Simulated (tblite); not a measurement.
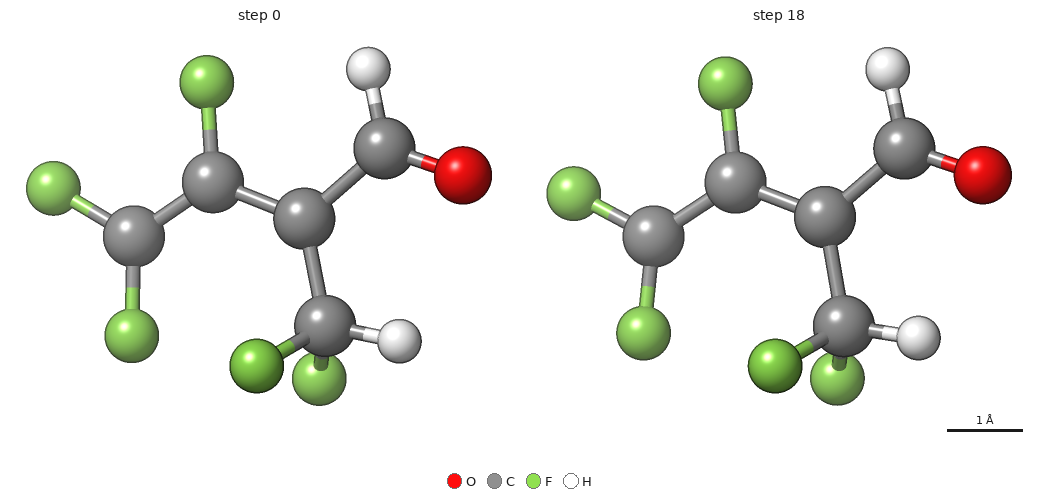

The structure of C$_{5}$H$_{2}$F$_{5}$O (multiplicity 2) before (left) and after (right) a relaxation, at one scale.

Style: ball-and-stick. Shown at a tilt.

These are results of tblite 0.8.0, GFN2-xTB geometry optimisation, gas phase, not measurements. 

Q: Summarise the run.

A: The atom that moves furthest after the best rigid fit is an F atom (0.11 Å). Largest moves by element: F 0.11 Å, C 0.05 Å, H 0.04 Å, O 0.01 Å. Among the contacts that change: C–F 1.356 → 1.313 Å, C–C 1.344 → 1.377 Å, C–F 1.336 → 1.304 Å, C–C 1.427 → 1.396 Å. Bond angles that change, for instance: F–C–F 118.9° → 111.6°, C–C–F 122.4° → 126.3°, C–C–H 114.4° → 110.7°. Over 18 geometry steps the energy falls by 0.213 eV. The run took 0.09 s on 1 thread of Arm Neoverse V2, on a shared host.
